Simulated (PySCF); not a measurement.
# ReAu (quintet) at other levels of theory, part 3 of 3

PySCF 2.14.0; each run moves one setting of the base script, with the edits that it forces. Earlier steps stand in the parts before.

### Step 4. MP2

Run 2 changes step after the SCF: analyze → mp2.

File input.py:

```python
from pyscf import gto, scf, mp

mol = gto.M(
    atom='Re 0 0 0; Au 0 0 2.228',
    basis='sbkjc',
    ecp={'Re': 'sbkjc', 'Au': 'sbkjc'},
    charge=0,
    spin=4,
    verbose=4,
)
mf = scf.UHF(mol)
mf = mf.newton()
mf.kernel()
mp.MP2(mf).kernel()
mf.dip_moment()
print('orbital energies (hartree):', [e[max(0, n-3):n+3].round(4) for e, n in zip(mf.mo_energy, mol.nelec)])
```

Run with:

```console
> OMP_NUM_THREADS=1 python input.py
```

What it wrote:

```text
PySCF version 2.14.0

[INPUT] verbose = 4
[INPUT] num. atoms = 2
[INPUT] num. electrons = 34
[INPUT] charge = 0
[INPUT] spin (= nelec alpha-beta = 2S) = 4
[INPUT] symmetry False subgroup None
[INPUT] Mole.unit = angstrom
[INPUT] Symbol           X                Y                Z      unit          X                Y                Z       unit  Magmom
[INPUT]  1 Re     0.000000000000   0.000000000000   0.000000000000 AA    0.000000000000   0.000000000000   0.000000000000 Bohr   0.0
[INPUT]  2 Au     0.000000000000   0.000000000000   2.228000000000 AA    0.000000000000   0.000000000000   4.210309805531 Bohr   0.0

nuclear repulsion = 67.6909807505386
number of shells = 22
number of NR pGTOs = 106
number of NR cGTOs = 62
basis = sbkjc
ecp = {'Re': 'sbkjc', 'Au': 'sbkjc'}

******** <class 'pyscf.soscf.newton_ah.SecondOrderUHF'> ********
method = SecondOrderUHF
initial guess = minao
damping factor = 0
level_shift factor = 0
DIIS = <class 'pyscf.scf.diis.CDIIS'>
diis_start_cycle = 1
diis_space = 8
diis_damp = 0
SCF conv_tol = 1e-09
SCF conv_tol_grad = None
SCF max_cycles = 50
direct_scf = True
direct_scf_tol = 1e-13
number electrons alpha = 19  beta = 15
******** <class 'pyscf.scf.uhf.UHF'> Newton solver flags ********
SCF tol = 1e-09
conv_tol_grad = None
max. SCF cycles = 50
direct_scf = True
direct_scf_tol = 1e-13
max_cycle_inner = 12
max_stepsize = 0.05
ah_start_tol = 1e+09
ah_level_shift = 0
ah_conv_tol = 1e-12
ah_lindep = 1e-14
ah_start_cycle = 1
ah_max_cycle = 40
ah_grad_trust_region = 2.5
kf_interval = 4
kf_trust_region = 5
canonicalization = True
Set conv_tol_grad to 3.16228e-05

[... the frontier-level lines of each cycle are left out ...]

Initial guess E= -184.901373137077  |g|= 4.95187
macro= 0  E= -201.855070552992  delta_E= -16.9537  |g|= 4.10263  3 KF 15 JK
macro= 1  E= -210.832009062105  delta_E= -8.97694  |g|= 1.47406  3 KF 15 JK
macro= 2  E= -212.398467756323  delta_E= -1.56646  |g|= 0.441447  3 KF 16 JK
macro= 3  E= -212.738879494887  delta_E= -0.340412  |g|= 0.201761  3 KF 18 JK
macro= 4  E= -212.911017279746  delta_E= -0.172138  |g|= 0.16687  4 KF 20 JK
macro= 5  E= -212.939694000298  delta_E= -0.0286767  |g|= 0.0553858  3 KF 11 JK
macro= 6  E= -212.943707787536  delta_E= -0.00401379  |g|= 6.08594e-05  6 KF 37 JK
macro= 7  E= -212.943707790933  delta_E= -3.39674e-09  |g|= 2.51775e-05  1 KF 6 JK
macro= 8  E= -212.943707815544  delta_E= -2.46113e-08  |g|= 4.42959e-05  1 KF 10 JK
macro= 9  E= -212.943707780314  delta_E= 3.52294e-08  |g|= 5.46018e-05  2 KF 16 JK
macro= 10  E= -212.943707773431  delta_E= 6.88397e-09  |g|= 7.33309e-05  1 KF 10 JK
macro= 11  E= -212.943707773431  delta_E= 0  |g|= 1.11688e-05  1 KF 2 JK
Canonicalize SCF orbitals
macro X = 12  E=-212.943707773431  |g|= 1.11688e-05  total 32 KF 189 JK
converged SCF energy = -212.943707773431  <S^2> = 6.0133388  2S+1 = 5.0053327

******** <class 'pyscf.mp.ump2.UMP2'> ********
nocc = (np.int64(19), np.int64(15)), nmo = (62, 62)
E(UMP2) = -213.234912118237  E_corr = -0.291204344806952
E(SCS-UMP2) = -213.209497512498  E_corr = -0.265789739067014
E_corr(same-spin) = -0.0965255477323012
E_corr(oppo-spin) = -0.19467879707465
Dipole moment(X, Y, Z, Debye):  0.00002,  0.00009,  0.70720
orbital energies (hartree): [array([-0.3539, -0.3301, -0.1729, -0.0021,  0.0077,  0.0225]), array([-0.3632, -0.3182, -0.3128, -0.0285, -0.0033,  0.0384])]
```

Run time: 6.2 s. Hardware: 1 thread of Arm Neoverse N1, shared host.

Result: E(SCF) = -212.943708 Eh (no change), 12 macro-iterations, E(MP2) − E(SCF) = -0.29120 Eh, ⟨S²⟩ = 6.013, μ = 0.71 D (of the SCF density).

### Step 5. Side by side

The summary covers parts 1 to 3.

| run | E(SCF) (hartree) | from base (eV) | cycles | gap, α spin (eV) | SCF dipole (D) | after the SCF |
| --- | --- | --- | --- | --- | --- | --- |
| base | -212.943708 | 0 | 12 macro | 4.65 | 0.71 | n/a |
| geometry optimisation | -212.943708 | 0.0000 | 12 macro | 4.65 | n/a | bond 2.737 Å, -1.778 eV |
| MP2 | -212.943708 | 0.0000 | 12 macro | 4.65 | 0.71 | MP2 correlation -7.924 eV |

SCF columns refer to the geometry typed in the script.

Wall time on 1 thread of Arm Neoverse N1, shared host, start-up included: base 5.9 s; geometry optimisation 46 s; MP2 6.2 s.

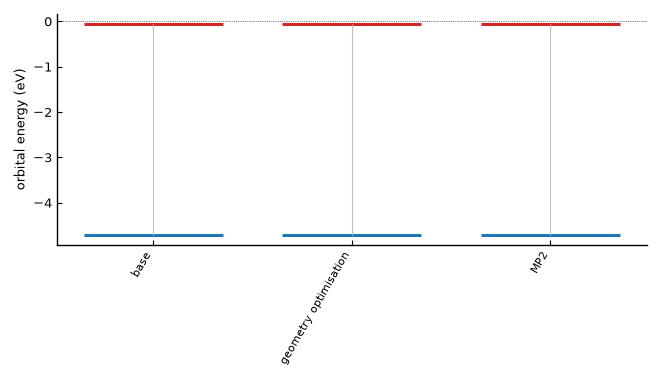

Highest filled (blue) and lowest empty (red) level of each run. Open-shell runs show the α spin alone.

What this shows: The dearest run is “geometry optimisation”, at 46 s against 5.9 s.
